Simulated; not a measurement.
**triplet AlH3: levels of theory compared**

We compute a comparison of 6 runs (U-revPBE/3-21G, UCAM-B3LYP/3-21G, USVWN5/6-31G*, UMP2/6-31G*, UBCCD(T)/3-21G, UCCSD(T)/6-31G*) of triplet AlH3. 

The results are computed with an electronic-structure code.

74 further runs of the same task are left out: 3 that didn't finish, 71 set aside as unsound or not needed.

## (1) The structure to begin with

AlH3 has 4 atoms, charge 0, and is taken as a triplet. As SMILES of the parent species, `[AlH3]`. The coordinates come from a PBE0-D4/def2-TZVP relaxation. That shape belongs to the parent species and isn't relaxed for this state.

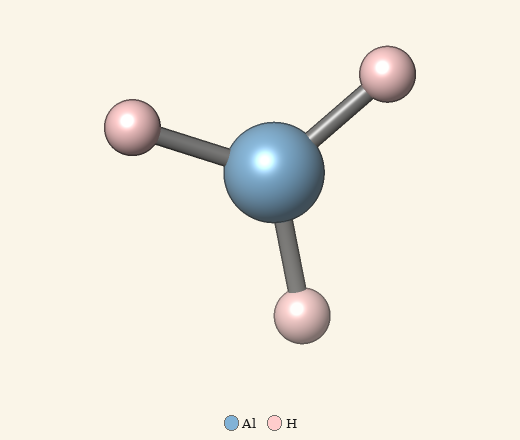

The structure, seen from a chosen angle (aluminium light blue, hydrogen pink).

## (2) A single-point energy at U-revPBE/3-21G (run 1)

File molecule.yaml:

```yaml
crystal:
  periodic: [false, false, false]
  atoms:
    - symbol: Al
      position_ang: [0.013700, -0.014800, -0.005100]
    - symbol: H
      position_ang: [0.633200, 0.670900, 1.283600]
    - symbol: H
      position_ang: [-1.340800, -0.832000, 0.105100]
    - symbol: H
      position_ang: [0.749400, 0.115700, -1.403900]
basis:
  gaussian:
    orbitals: 3-21G.json
magnetization:
  spin_polarized: true
  initial_magnetization: 2
hamiltonian:
  xc: {name: revPBE}
accuracy: high
```

The basis set 3-21G is read from a file made from the Basis Set Exchange's data (not shown).

Run with:

```console
$ dft run molecule.yaml --threads 1 --pin off --max-ram 2610MiB --events-out events.jsonl --progress --plain --runs-dir runs
```

Log:

```text
Warning: RAYON_NUM_THREADS=1 ignored (pool sized by the plan → 1); use --threads N
Functional definition: revPBE
  name "revPBE"
  parameter kappa = 1.245
  parameter beta = 0.06672455060314922
  exchange = pbe_x(kappa = kappa, mu = beta*pi^2/3)
  correlation = pbe_c(beta = beta)
374 factors; integrals over basis functions are off by at most 2.6e-9 eV
mean field evaluation 1: about -6601.2931 eV, gradient 6.0e0 eV
mean field evaluation 2: about -6598.5460 eV, gradient 1.4e1 eV
mean field evaluation 4: about -6601.2202 eV, gradient 6.2e0 eV
mean field evaluation 8: about -6601.7596 eV, gradient 9.1e-3 eV
mean field evaluation 16: about -6600.9597 eV, gradient 7.8e0 eV
mean field evaluation 32: about -6601.7408 eV, gradient 5.5e-1 eV
mean field -6601.75957231 eV, -242.6101894491 hartree, gradient 2.9e-8 eV, S^2 2.001942; 3 other end points of the search recorded, 0 dependent functions left out
reference -6601.75957670 eV, -242.6101896104 hartree; 9, 7 occupied and 10, 12 virtual orbitals, 374 factors
Total energy: -6601.75957670 eV, -242.6101896104 hartree
```

Run time: 2.8 s. Hardware: 1 thread of Arm Neoverse V2, shared host; peak memory 0.11 GiB.

## (3) The energy at UCAM-B3LYP/3-21G (run 2)

molecule.yaml: that of step 2 with these lines changed.

```diff
@@ -1 +1,4 @@
+basis:
+  gaussian:
+    orbitals: 3-21G.json
 crystal:
@@ -11,5 +14,3 @@
       position_ang: [0.749400, 0.115700, -1.403900]
-basis:
-  gaussian:
-    orbitals: 3-21G.json
+total_charge: 0
 magnetization:
@@ -18,3 +19,3 @@
 hamiltonian:
-  xc: {name: revPBE}
+  xc: {name: CAM-B3LYP}
 accuracy: high
```

The basis set 3-21G is read from a file made from the Basis Set Exchange's data (not shown).

Run with:

```console
$ dft run molecule.yaml --threads 1 --pin off --max-ram 2610MiB --events-out events.jsonl --progress --plain --runs-dir runs
```

Log:

```text
Warning: RAYON_NUM_THREADS=1 ignored (pool sized by the plan → 1); use --threads N
Functional definition: CAM-B3LYP
  name "CAM-B3LYP"
  parameter alpha = 0.19
  parameter beta = 0.46
  parameter omega = 0.33/bohr
  parameter ac = 0.81
  exchange = (1 - alpha - beta)*b88_x + beta*b88_x_sr(omega) + alpha*exact_x + beta*exact_x_lr(omega)
  correlation = (1 - ac)*vwn5_c + ac*lyp_c
374 factors; integrals over basis functions are off by at most 2.6e-9 eV
176 factors; integrals over basis functions are off by at most 2.4e-9 eV
mean field evaluation 1: about -6602.3285 eV, gradient 5.2e0 eV
mean field evaluation 2: about -6602.6389 eV, gradient 1.7e0 eV
mean field evaluation 4: about -6602.6801 eV, gradient 1.6e-1 eV
mean field evaluation 8: about -6602.6799 eV, gradient 8.6e-3 eV
mean field evaluation 16: about -6602.6819 eV, gradient 7.7e-2 eV
mean field evaluation 32: about -6602.6814 eV, gradient 7.4e-8 eV
mean field evaluation 64: about -6602.6812 eV, gradient 2.3e-3 eV
mean field -6602.68143411 eV, -242.6440672455 hartree, gradient 7.3e-8 eV, S^2 2.022542; 2 other end points of the search recorded, 0 dependent functions left out
reference -6602.68144982 eV, -242.6440678228 hartree; 9, 7 occupied and 10, 12 virtual orbitals, 374 factors
Total energy: -6602.68144982 eV, -242.6440678228 hartree
```

Run time: 5.7 s. Hardware: 1 thread of Arm Neoverse V2, shared host; peak memory 0.11 GiB.

## (4) The energy at USVWN5/6-31G(d) (spherical functions) (run 3)

File run.yaml:

```yaml
crystal:
  periodic: [false, false, false]
  atoms:
    - {symbol: Al, position_ang: [0.013700, -0.014800, -0.005100]}
    - {symbol: H, position_ang: [0.633200, 0.670900, 1.283600]}
    - {symbol: H, position_ang: [-1.340800, -0.832000, 0.105100]}
    - {symbol: H, position_ang: [0.749400, 0.115700, -1.403900]}
basis:
  gaussian:
    orbitals: 6-31G_st_-spherical.json
total_charge: 0
magnetization:
  spin_polarized: true
  initial_magnetization: 2
hamiltonian:
  xc: {name: SVWN5}
accuracy: high
```

The basis set 6-31G* is read from a file made from the Basis Set Exchange's data (not shown).

Run with:

```console
$ dft run run.yaml --threads 1 --pin off --max-ram 2610MiB --events-out events.jsonl --progress --plain --runs-dir runs
```

Log:

```text
Warning: RAYON_NUM_THREADS=1 ignored (pool sized by the plan → 1); use --threads N
Functional definition: SVWN5
  name "SVWN5"
  exchange = slater_x
  correlation = vwn5_c
453 factors; integrals over basis functions are off by at most 3.6e-9 eV
mean field evaluation 1: about -6609.2349 eV, gradient 6.5e0 eV
mean field evaluation 2: about -6606.4364 eV, gradient 1.5e1 eV
mean field evaluation 4: about -6609.0921 eV, gradient 7.2e0 eV
mean field evaluation 8: about -6609.7817 eV, gradient 2.1e-2 eV
mean field evaluation 16: about -6608.9851 eV, gradient 7.8e0 eV
mean field evaluation 32: about -6609.6632 eV, gradient 2.9e0 eV
mean field -6609.78167250 eV, -242.9049961933 hartree, gradient 2.3e-8 eV, S^2 2.001463; 3 other end points of the search recorded, 0 dependent functions left out
reference -6609.78167572 eV, -242.9049963119 hartree; 9, 7 occupied and 15, 17 virtual orbitals, 453 factors
Total energy: -6609.78167572 eV, -242.9049963119 hartree
```

Run time: 1.9 s. Hardware: 1 thread of Arm Neoverse V2, shared host; peak memory 0.096 GiB.

Runs 4 to 5 aren't shown in full; the table further down has their settings and results.

## (5) The energy at UCCSD(T)/6-31G(d) (spherical functions) (run 6)

File job.yaml:

```yaml
basis:
  gaussian:
    orbitals: 6-31G_st_-spherical.json
crystal:
  periodic: [false, false, false]
  atoms:
    - symbol: Al
      position_ang: [0.013700, -0.014800, -0.005100]
    - symbol: H
      position_ang: [0.633200, 0.670900, 1.283600]
    - symbol: H
      position_ang: [-1.340800, -0.832000, 0.105100]
    - symbol: H
      position_ang: [0.749400, 0.115700, -1.403900]
accuracy: high
scf:
  omitted_lower_state_checks: [cluster_reference, increment]
magnetization:
  spin_polarized: true
  initial_magnetization: 2
correlation:
  method: ccsd_t
  frozen_orbitals: {Al: 5, H: 0}
total_charge: 0
```

The basis set 6-31G* is read from a file made from the Basis Set Exchange's data (not shown).

Run with:

```console
$ dft run job.yaml --threads 1 --pin off --max-ram 2610MiB --events-out events.jsonl --progress --plain --runs-dir runs
```

Log:

```text
Warning: RAYON_NUM_THREADS=1 ignored (pool sized by the plan → 1); use --threads N
[... 13 lines left out ...]
5 core orbitals not correlated: weight in the atoms' cores, before any rotation towards them, 1.000 or more for the frozen orbitals, at most 0.000 for the correlated occupied ones
[... 31 lines left out ...]
Total energy: -6626.02060302 eV, -243.5017658828 hartree
Checks for a lower state left out: cluster_reference, increment
```

It took 0.36 s on 1 thread of Arm Neoverse V2, shared host.

## (6) The series

```
run                                  level  frozen core orbitals  energy (Eh)   ⟨S²⟩  wall time
  1                         U-revPBE/3-21G                     –  -242.610190  2.002      2.8 s
  2                       UCAM-B3LYP/3-21G                     –  -242.644068  2.023      5.7 s
  3    USVWN5/6-31G* (spherical functions)                     –  -242.904996  2.001      1.9 s
  4      UMP2/6-31G* (spherical functions)                     5  -243.474734  2.005     0.24 s
  5                         UBCCD(T)/3-21G                     5  -242.160103  2.005     0.28 s
  6  UCCSD(T)/6-31G* (spherical functions)                     5  -243.501766  2.005     0.36 s
```

## (7) Outcome

| quantity | value |
| --- | --- |
| run 6: total energy | -243.50177 Eh |
| run 6: correlation energy (5 core orbitals frozen) | -78.1 mEh |
| run 6: (T) correction | -2.16 mEh |
| run 6: ⟨S²⟩ of the reference determinant | 2.005 |
| run 6: T1 diagnostic | 0.055 |

What this shows: Totals of different functionals can't be ranked against each other. All runs together took 11 s, the longest 5.7 s.
